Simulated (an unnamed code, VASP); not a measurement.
**Cross-check of CrRu35 between VASP and the unnamed code**

Wanted: the spread between two codes on one cell, functional and k mesh. The structure shown is the end of the VASP relaxation below.

Main program and level: unnamed code; plane waves, with VASP 6.6.1 beside it; single point at PBEsol.

## Step 1: The starting structure

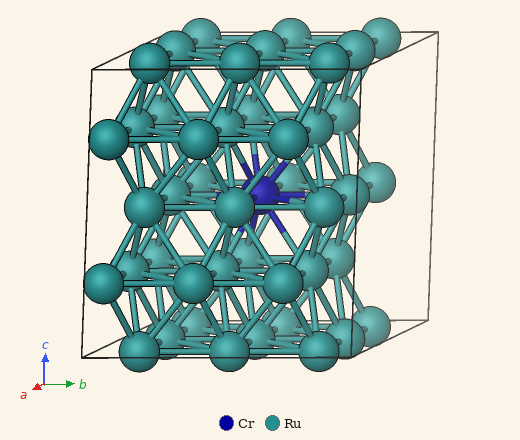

The cell as given, slightly off an axis (chromium blue, ruthenium teal). Some periodic images of atoms are drawn too.

The cell holds 36 atoms: 1 Cr and 35 Ru. Its edges and angles: a = 8.058 Å, b = 8.058 Å, c = 8.466 Å, α = 90.0°, β = 90.0°, γ = 120.0°. It derives from Ru. Nearest the centre at fractional (0.000, 0.000, 0.000): Cr1 at 0.00 Å, Ru19 at 2.60 Å, Ru36 at 2.60 Å, Ru35 at 2.60 Å, Ru20 at 2.60 Å, Ru23 at 2.60 Å, Ru24 at 2.60 Å, Ru17 at 2.67 Å.

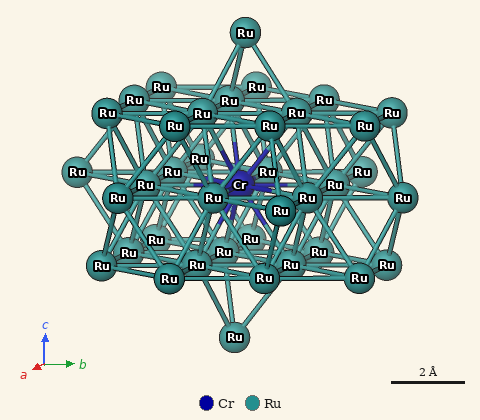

The atoms within 5 Å of the centre.

## Step 2: VASP: relaxation, PBEsol

This run makes the geometry at which the two programs are then compared.

Lines of VASP's logs that name or quote its potential files are left out.

The input, INCAR:

```
SYSTEM = CrRu35
PREC = Normal
ENCUT = 300
EDIFF = 1E-05
NELM = 120
ISMEAR = 1
SIGMA = 0.2
LREAL = Auto
ALGO = Fast
GGA = PS
NBANDS = 168
ISPIN = 2
MAGMOM = 0.6 0 0 0 0 0 0 0 0 0 0 0 0 0 0 0 0 0 0 0 0 0 0.6 0.6 0 0 0 0 0 0 0 0 0 0 0 0.6
LASPH = .TRUE.
LMAXMIX = 4
LORBIT = 11
LWAVE = .FALSE.
LCHARG = .TRUE.
KPAR = 4
NCORE = 2
IBRION = 2
NSW = 50
ISIF = 2
EDIFFG = -0.03
POTIM = 0.4
MAXMIX = 40
ISYM = 2
```

The input, POSCAR:

```
CrRu35
1.0
    8.0578742850      0.0000000000      0.0000000000
   -4.0289371425      6.9783238314      0.0000000000
    0.0000000000      0.0000000000      8.4663850382
Cr Ru
1 35
Direct
    0.0000000000      0.0000000000      0.0000000000
    0.0000000000      0.0000000000      0.5000000000
    0.0000000000      0.3333333300      0.0000000000
    0.0000000000      0.3333333300      0.5000000000
    0.0000000000      0.6666666700      0.0000000000
    0.0000000000      0.6666666700      0.5000000000
    0.3333333300      0.0000000000      0.0000000000
    0.3333333300      0.0000000000      0.5000000000
    0.3333333300      0.3333333300      0.0000000000
    0.3333333300      0.3333333300      0.5000000000
    0.3333333300      0.6666666700      0.0000000000
    0.3333333300      0.6666666700      0.5000000000
    0.6666666700      0.0000000000      0.0000000000
    0.6666666700      0.0000000000      0.5000000000
    0.6666666700      0.3333333300      0.0000000000
    0.6666666700      0.3333333300      0.5000000000
    0.6666666700      0.6666666700      0.0000000000
    0.6666666700      0.6666666700      0.5000000000
    0.1111111100      0.2222222200      0.2500000000
    0.1111111100      0.2222222200      0.7500000000
    0.1111111100      0.5555555600      0.2500000000
    0.1111111100      0.5555555600      0.7500000000
    0.1111111100      0.8888888900      0.2500000000
    0.1111111100      0.8888888900      0.7500000000
    0.4444444400      0.2222222200      0.2500000000
    0.4444444400      0.2222222200      0.7500000000
    0.4444444400      0.5555555600      0.2500000000
    0.4444444400      0.5555555600      0.7500000000
    0.4444444400      0.8888888900      0.2500000000
    0.4444444400      0.8888888900      0.7500000000
    0.7777777800      0.2222222200      0.2500000000
    0.7777777800      0.2222222200      0.7500000000
    0.7777777800      0.5555555600      0.2500000000
    0.7777777800      0.5555555600      0.7500000000
    0.7777777800      0.8888888900      0.2500000000
    0.7777777800      0.8888888900      0.7500000000
```

The input, KPOINTS:

```
Automatic mesh
0
Gamma
5 5 4
0 0 0
```

The projector-augmented-wave data sets are Cr and Ru (PBE family, release 64).

Started as:

```
$ mpirun -np 8 vasp_std
```

Numbers of over 12 decimals in the logs are rounded to 6 here.

What it wrote:

```text
[banner, memory and clock lines left out]
running    8 mpi-ranks, on    1 nodes
[...]
|                                                                             |
|               ----> ADVICE to this user running VASP <----                  |
|                                                                             |
|     You enforced a specific xc type in the INCAR file but a different       |
|     [... a line on the potential file left out ...]
|     I HOPE YOU KNOW WHAT YOU ARE DOING!                                     |
|                                                                             |

 LDA part: xc-table for (Slater+PW92), standard interpolation
 POSCAR, INCAR and KPOINTS ok, starting setup
[...]
entering main loop
       N       E                     dE             d eps       ncg     rms          rms(c)
DAV:   1     0.133636275132E+04    0.13364E+04   -0.92477E+04 34728   0.106E+03
DAV:   2    -0.228275683361E+03   -0.15646E+04   -0.14920E+04 34280   0.285E+02
DAV:   3    -0.384920548015E+03   -0.15664E+03   -0.14559E+03 53224   0.746E+01
DAV:   4    -0.396635907086E+03   -0.11715E+02   -0.11199E+02 50608   0.224E+01
[...]
RMM:  25    -0.367450982842E+03    0.23154E-04   -0.18766E-04 42130   0.248E-02    0.419E-02
RMM:  26    -0.367450977247E+03    0.55951E-05   -0.15654E-04 40623   0.249E-02    0.168E-02
RMM:  27    -0.367450985880E+03   -0.86328E-05   -0.88611E-05 30732   0.199E-02
   1 F= -.36745099E+03 E0= -.36744903E+03  d E =-.367451E+03  mag=     0.0094
[... from here on, the cycles between the ionic steps are left out ...]
   2 F= -.36748411E+03 E0= -.36748177E+03  d E =-.331220E-01  mag=     0.0030
   3 F= -.36748479E+03 E0= -.36748237E+03  d E =-.338049E-01  mag=     0.0009
   4 F= -.36748480E+03 E0= -.36748239E+03  d E =-.338107E-01  mag=     0.0008
   5 F= -.36748606E+03 E0= -.36748361E+03  d E =-.126229E-02  mag=     0.0014
 trial-energy change:   -0.001262  1 .order   -0.001119   -0.002222   -0.000015
 step:   1.0388(harm=  1.0408)  dis= 0.00228  next Energy=  -367.486059 (dE=-0.126E-02)
 reached required accuracy - stopping structural energy minimisation
```

OUTCAR, selected parts (step 2):

```text
  Total       -7.8334637     -7.8312394     -1.9269921      0.0019720     -0.0000003      0.0000203
  in kB      -26.3629979    -26.3555122     -6.4851631      0.0066366     -0.0000010      0.0000682
  external PRESSURE =     -19.7345577 kB  Pullay stress =       0.0000000 kB

 POSITION                                       TOTAL-FORCE (eV/Angst)
 -----------------------------------------------------------------------------------
     -4.02893      6.97832      0.00000        -0.000039      0.000033     -0.000013
     -4.02894      6.97832      4.23319        -0.000016      0.000014      0.000003
      6.71746      2.31389      0.00000        -0.005277      0.002735     -0.000020
      6.71137      2.32500      4.23319         0.019245     -0.008936      0.000021
      5.36262      4.66055      0.00000        -0.000240     -0.005959     -0.000026
      5.36920      4.64972      4.23319         0.001912      0.021116      0.000022
      2.67409      0.00388      0.00000         0.005035      0.003171     -0.000001
      2.68676      0.00360      4.23319        -0.017339     -0.012214      0.000008
      1.34041      2.31389      0.00000         0.005244      0.002751     -0.000017
      1.34650      2.32500      4.23319        -0.019278     -0.008938      0.000012
     -0.00000      4.65222      0.00000         0.000005      0.000003     -0.000021
     -0.00000      4.65222      4.23319        -0.000003      0.000013      0.000020
      5.38378      0.00389      0.00000        -0.005000      0.003204      0.000004
      5.37111      0.00360      4.23319         0.017365     -0.012203      0.000004
[...]
-----------------------------------------------------------------------------------
    total drift:                               -0.000003      0.000030      0.000006

  FREE ENERGIE OF THE ION-ELECTRON SYSTEM (eV)
  ---------------------------------------------------
  free  energy   TOTEN  =      -367.4860588678 eV

  energy  without entropy=     -367.4787185861  energy(sigma->0) =     -367.48361211

 reached required accuracy - stopping structural energy minimisation

 magnetization (x)
# of ion       s       p       d       tot
------------------------------------------
    1        0.000   0.000   0.002   0.002
    2        0.000   0.000   0.000   0.000
    3       -0.000   0.000  -0.000  -0.000
    4        0.000   0.000  -0.000  -0.000
    5       -0.000  -0.000  -0.000  -0.000
    6        0.000   0.000  -0.000  -0.000
    7       -0.000   0.000  -0.000  -0.000
    8        0.000   0.000  -0.000  -0.000
    9       -0.000  -0.000  -0.000  -0.000
   10       -0.000   0.000  -0.000  -0.000
   11       -0.000  -0.000  -0.000  -0.000
   12       -0.000   0.000   0.000   0.000
   13       -0.000   0.000  -0.000  -0.000
[...]
--------------------------------------------------
tot         -0.000   0.000   0.001   0.001

[... 1 further part left out ...]
```

(Continued in part 2 of 2.)

[Lines on the potential files, build, host, timing and source positions are cut from VASP's logs without a mark.]

[Logs are printed without paths, hosts, clocks, repeated set-up lines and the standing remarks that a program may print on its own settings, such as how far it seeks lower states.]

[Hosts, paths, dates, database ids (printed as entryN), source tags and the programs' standing remarks are cut or masked in the printed files.]
